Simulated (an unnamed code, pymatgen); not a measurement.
## From a powder pattern to the unit cell

The list is the powder pattern of one crystalline phase, taken with neutrons of λ = 1.494 Å. Its formula is NaYMo2. Its calculated density is 6.49 g/cm³.

Calculated pattern (pymatgen): kinematic powder neutron diffraction, constant wavelength, bound coherent scattering lengths of natural elements, Lorentz factor 1/(sin² θ cos θ), nuclear scattering alone, no thermal factor. Listed are lines of intensity 1 or more between 5° and 55°.

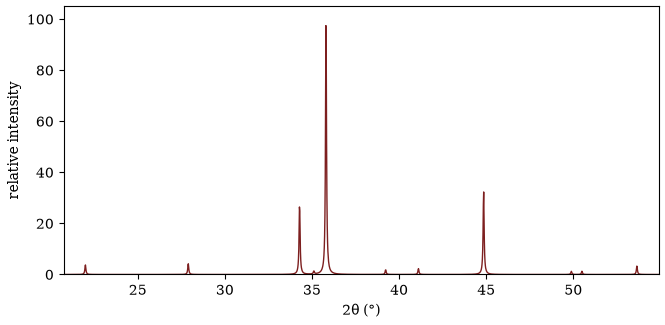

2θ in degrees (relative intensity): 21.993 (3.8), 27.898 (4.2), 34.288 (28), 35.107 (1.1), 35.805 (100), 39.228 (1.9), 41.110 (2.3), 44.852 (33), 49.887 (1.2), 50.494 (1.3), 53.650 (3.3)

**Task.** Index the lines, give the cell and say what the absences tell of the space group.

A cell with tetragonal axes accounts for every line: 1/d² = (h² + k²)/a² + l²/c². Least squares over the listed lines gives 1/a² = 0.032602 and 1/c² = 0.038930 Å⁻².

| 2θ (°) | 1/d² obs | hkl | 1/d² calc |
| --- | --- | --- | --- |
| 21.993 | 0.06521 | 110 | 0.06520 |
| 27.898 | 0.10414 | 111 | 0.10413 |
| 34.288 | 0.15572 | 002 | 0.15572 |
| 35.107 | 0.16301 | 210 | 0.16301 |
| 35.805 | 0.16934 | 201 | 0.16934 |
| 39.228 | 0.20194 | 211 | 0.20194 |
| 41.110 | 0.22092 | 112 | 0.22092 |
| 44.852 | 0.26081 | 220 | 0.26081 |
| 49.887 | 0.31872 | 212 | 0.31873 |
| 50.494 | 0.32602 | 310 | 0.32602 |
| 53.650 | 0.36494 | 311 | 0.36495 |

Cell: a = 5.5383 Å, c = 5.0683 Å; volume 155.5 Å³.

In the true structure no condition holds for general hkl: the lattice is primitive. Further conditions: 0kl: k=2n (conditions on zones mark glide planes, those on rows screw axes). Absences alone leave P4bm, P-4b2 and P4/mbm; intensities must choose among them.

Z = ρV/(1.6605 M) = 6.49 × 155.5/(1.6605 × 303.78) = 2.00, so Z = 2.

The structure behind the pattern is NaYMo2 in P4/mbm (no. 127):

```
site  atom       x       y    z
  4h    Mo  0.2345  0.2655  1/2
  2d     Y       0     1/2    0
  2a    Na     1/2     1/2    0
```

A made-up structure: cell and coordinates come from a PBE relaxation of a made-up starting structure.

Measured cost of the runs behind these results (NaYMo2), all on 4 threads of Intel Xeon Platinum 8559C (Emerald Rapids), shared host:

| program | run | level | atoms | k-mesh | cutoff | wall time |
| --- | --- | --- | --- | --- | --- | --- |
| pymatgen | neutron powder pattern | – | – | – | – | 1.2 s |
| unnamed code | cell relaxation | PBE | 8 | 4×4×6 | 420 eV | 51 s |

[Logs are printed without paths, hosts, clocks, repeated set-up lines and the standing remarks that a program may print on its own settings, such as how far it seeks lower states.]

[A formula made up here can match a known compound.]
